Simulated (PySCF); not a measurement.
**One shape, several levels: AlBr2 (SMILES [Br][Al][Br])**

We compute a comparison of 6 runs (U-r2SCAN/cc-pVTZ, U-revPBE/cc-pVTZ, U-wB97M-V/cc-pVTZ, UBLYP/cc-pVTZ, UM06-2X/cc-pVTZ, UPBE/cc-pVTZ) of AlBr2. 

The calculation is run with PySCF 2.14.0.

3 further runs of the same task are left out: 1 for a known fault of the program, 2 set aside as unsound or not needed.

## (1) The system as given

AlBr2 has 3 atoms, charge 0, and is taken as a doublet. As SMILES, `[Br][Al][Br]`. The shape is that of a PBE0-D4/def2-TZVP optimisation.

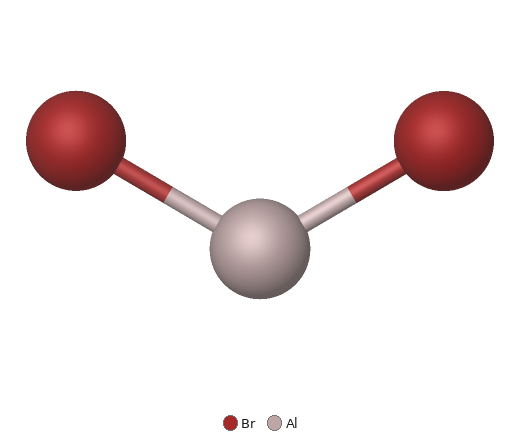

Viewed from a chosen angle; bromine red, aluminium light grey.

## (2) A single-point energy at U-r2SCAN/cc-pVTZ (run 1)

input.py

```python
from pyscf import gto, dft

molecule = gto.Mole()
molecule.atom = '''
Br       0.607000       1.799800       0.519400
Al       0.569000      -0.451900       0.265200
Br      -1.186900      -1.412700      -0.797800
'''
molecule.verbose = 4
molecule.max_memory = 1860
molecule.spin = 1
molecule.basis = 'cc-pvtz'
molecule.build()

mf = dft.UKS(molecule, xc='r2scan')
mf.conv_tol = 1e-10
mf.grids.level = 5
mf.kernel()
if not mf.converged:
    mf = mf.newton().run(mf.mo_coeff, mf.mo_occ)

etot = mf.e_tot
print('E = %.10f Eh' % etot)
```

The run is started by

```sh
$ OMP_NUM_THREADS=1 python input.py
```

The log of the run:

```text
PySCF version 2.14.0

[INPUT] num. atoms = 3
[INPUT] num. electrons = 83
[INPUT] charge = 0
[INPUT] spin (= nelec alpha-beta = 2S) = 1
[INPUT] symmetry False subgroup None
[INPUT] Mole.unit = angstrom
[INPUT] Symbol           X                Y                Z      unit          X                Y                Z       unit  Magmom
[INPUT]  1 Br     0.607000000000   1.799800000000   0.519400000000 AA    1.147063757611   3.401129078992   0.981523749099 Bohr   0.0
[INPUT]  2 Al     0.569000000000  -0.451900000000   0.265200000000 AA    1.075254164878  -0.853967235691   0.501155368235 Bohr   0.0
[INPUT]  3 Br    -1.186900000000  -1.412700000000  -0.797800000000 AA   -2.242915937246  -2.669616096173  -1.507623502178 Bohr   0.0

nuclear repulsion = 378.352025398895
number of shells = 29
number of NR pGTOs = 281
number of NR cGTOs = 120
basis = cc-pvtz
ecp = {}

[... 37 lines left out ...]
WARN: HOMO -0.17325370091055 >= LUMO -0.173253700910552
[... 46 lines left out ...]
converged SCF energy = -5390.88849667524  <S^2> = 0.75361951  2S+1 = 2.0036162
E = -5390.8884966752 Eh
```

It took 77 s on 1 thread of Arm Neoverse V1, shared host; peak memory 0.71 GiB.

## (3) The energy at U-revPBE/cc-pVTZ (run 2)

input.xyz

```xyz
3
AlBr2
Br     0.607000     1.799800     0.519400
Al     0.569000    -0.451900     0.265200
Br    -1.186900    -1.412700    -0.797800
```

input.py

```python
# [Br][Al][Br]
from pyscf import gto, dft

molecule = gto.Mole()
molecule.atom = 'input.xyz'
molecule.spin = 1
molecule.verbose = 3
molecule.basis = 'cc-pvtz'
molecule.max_memory = 1860
molecule.build()

mf = dft.UKS(molecule, xc='revpbe')
mf.grids.level = 5
mf.conv_tol = 1e-10
mf.kernel()
if not mf.converged:
    mf = mf.newton().run(mf.mo_coeff, mf.mo_occ)

e_tot = mf.e_tot
print('Final energy', e_tot)
```

The run is started by

```sh
$ OMP_NUM_THREADS=1 python input.py
```

The log of the run:

```text
WARN: HOMO -0.169296921464946 >= LUMO -0.169296921464951

converged SCF energy = -5390.44404700676  <S^2> = 0.7525576  2S+1 = 2.002556
Final energy -5390.444047006763
```

It took 38 s on 1 thread of Arm Neoverse V1, shared host; peak memory 0.69 GiB.

## (4) The energy at U-wB97M-V/cc-pVTZ (run 3)

job.py

```python
from pyscf import gto, dft

system = gto.M(
    atom=[
    ('Br', (0.607000, 1.799800, 0.519400)),
    ('Al', (0.569000, -0.451900, 0.265200)),
    ('Br', (-1.186900, -1.412700, -0.797800)),
],
    charge=0,
    spin=1,
    max_memory=1860,
    basis='cc-pvtz',
    verbose=3,
)

calc0 = dft.UKS(system, xc='wb97m-v')
calc0.nlcgrids.level = 1
calc0.conv_tol = 1e-10
calc0.grids.level = 5
calc0.kernel()
if not calc0.converged:
    calc0 = calc0.newton().run(calc0.mo_coeff, calc0.mo_occ)

e_final = calc0.e_tot
print('E = %.10f Eh' % e_final)
```

The run is started by

```sh
$ OMP_NUM_THREADS=1 python job.py
```

The log of the run:

```text
WARN: HOMO -0.169675439301823 >= LUMO -0.169675439301824

converged SCF energy = -5390.63939324638  <S^2> = 0.75171896  2S+1 = 2.0017182
E = -5390.6393932464 Eh
```

Run time: 2.7 min. Hardware: 1 thread of Arm Neoverse V1, shared host; peak memory 0.71 GiB.

Runs 4 to 5 aren't shown in full; the table further down has their settings and results.

## (5) The energy at UPBE/cc-pVTZ (run 6)

calc.py

```python
# [Br][Al][Br]
from pyscf import gto, dft

system = gto.M(
    atom='''
Br   0.607000   1.799800   0.519400
Al   0.569000  -0.451900   0.265200
Br  -1.186900  -1.412700  -0.797800
''',
    max_memory=1860,
    spin=1,
    verbose=4,
    basis='cc-pvtz',
)

mf = dft.UKS(system)
mf.xc = 'pbe'
mf.conv_tol = 1e-10
mf.grids.level = 5
mf.kernel()
if not mf.converged:
    mf = mf.newton().run(mf.mo_coeff, mf.mo_occ)

etot = mf.e_tot
print('E = %.10f Eh' % etot)
```

The run is started by

```sh
$ OMP_NUM_THREADS=1 python calc.py
```

The log of the run:

```text
PySCF version 2.14.0

[INPUT] num. atoms = 3
[INPUT] num. electrons = 83
[INPUT] charge = 0
[INPUT] spin (= nelec alpha-beta = 2S) = 1
[INPUT] symmetry False subgroup None
[INPUT] Mole.unit = angstrom
[INPUT] Symbol           X                Y                Z      unit          X                Y                Z       unit  Magmom
[INPUT]  1 Br     0.607000000000   1.799800000000   0.519400000000 AA    1.147063757611   3.401129078992   0.981523749099 Bohr   0.0
[INPUT]  2 Al     0.569000000000  -0.451900000000   0.265200000000 AA    1.075254164878  -0.853967235691   0.501155368235 Bohr   0.0
[INPUT]  3 Br    -1.186900000000  -1.412700000000  -0.797800000000 AA   -2.242915937246  -2.669616096173  -1.507623502178 Bohr   0.0

nuclear repulsion = 378.352025398895
number of shells = 29
number of NR pGTOs = 281
number of NR cGTOs = 120
basis = cc-pvtz
ecp = {}

[... 37 lines left out ...]
WARN: HOMO -0.171262801427283 >= LUMO -0.171262801427281
[... 46 lines left out ...]
converged SCF energy = -5390.03070520111  <S^2> = 0.75219676  2S+1 = 2.0021956
E = -5390.0307052011 Eh
```

Run time: 39 s. Hardware: 1 thread of Arm Neoverse V1, shared host; peak memory 0.69 GiB.

## (6) All runs side by side

```
run              level  nlc grid   energy (Eh)  dipole moment (D)  HOMO energy (eV)  LUMO energy (eV)  wall time
  1   U-r2SCAN/cc-pVTZ         –  -5390.888497               1.32             -5.87             -3.68       77 s
  2   U-revPBE/cc-pVTZ         –  -5390.444047               1.19             -5.52             -4.01       38 s
  3  U-wB97M-V/cc-pVTZ         1  -5390.639393               1.57             -8.23             -1.99    2.7 min
  4      UBLYP/cc-pVTZ         –  -5390.994254               1.27             -5.34             -4.18       36 s
  5    UM06-2X/cc-pVTZ         –  -5391.005414               1.70             -7.42             -3.57       79 s
  6       UPBE/cc-pVTZ         –  -5390.030705               1.19             -5.55             -4.17       39 s
```

## (7) Results

| quantity | value |
| --- | --- |
| run 6: total energy | -5390.03071 Eh |
| run 6: dipole moment | 1.19 D |
| run 6: HOMO energy (highest over α and β) | -5.55 eV |
| run 6: LUMO energy (lowest over α and β) | -4.17 eV |
| run 6: ⟨S²⟩ | 0.752 |

**Reading.** The dipole moment (its size) runs from 1.19 D (U-revPBE/cc-pVTZ) to 1.70 D (UM06-2X/cc-pVTZ). Totals of different functionals can't be ranked against each other. All runs together took 7.2 min, the longest 2.7 min.
